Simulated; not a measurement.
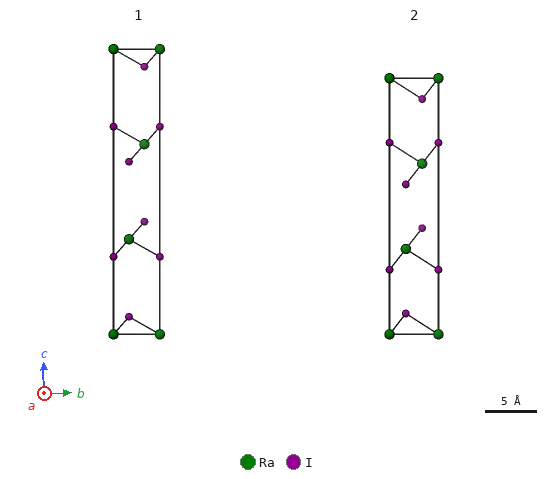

Two geometries of a crystal of RaI2 (built on the CdCl2 type) (coarse preliminary run), drawn at one scale. One is the start of a relaxation, the other its converged end. The picture is a ball-and-stick view of the conventional cell (3 times the calculation's cell), seen along the a axis. Lengths and directions refer to the drawn axes.

Method: DFT PBEsol, scalar-relativistic, plane waves, PAW. Settings: plane-wave cutoff 600 eV; k-point mesh 4 × 4 × 4; occupations gaussian; smearing width 0.05 eV; no spin polarisation; cell relaxed at fixed volume; force threshold 0.04 eV/Å; at most 40 steps.

### Which geometry has the lower energy?

Structure 1 is the relaxed one. After 7 accepted moves (8 points after the start) the energy has fallen by 157 meV per atom. Largest force component: 0.75 eV/Å at the start, 0.0088 eV/Å at the end. The pressure goes from −2.31 to −0.05 GPa. At 1 point the geometry stayed and the basis and grid were re-selected for the new cell (energy shift of less than 0.05 meV per atom at most each time). The largest moves relative to the cell, 0.56 Å, are those of I atoms. Ra stays in place. The drawn cell changes at constant volume: a = b 5.578 → 5.286 Å (−5.2 %), c 25.296 → 28.168 Å (+11.4 %). Near-neighbour distances that change, for instance: I–Ra 3.822 → 3.510 Å. Bond angles that change, for instance: I–Ra–I 93.7° → 97.7°, I–Ra–I 86.3° → 82.3°, Ra–I–Ra 93.7° → 97.7°. The space group stays R-3m (No. 166). The run took roughly 2.9 core-minutes on a shared host.
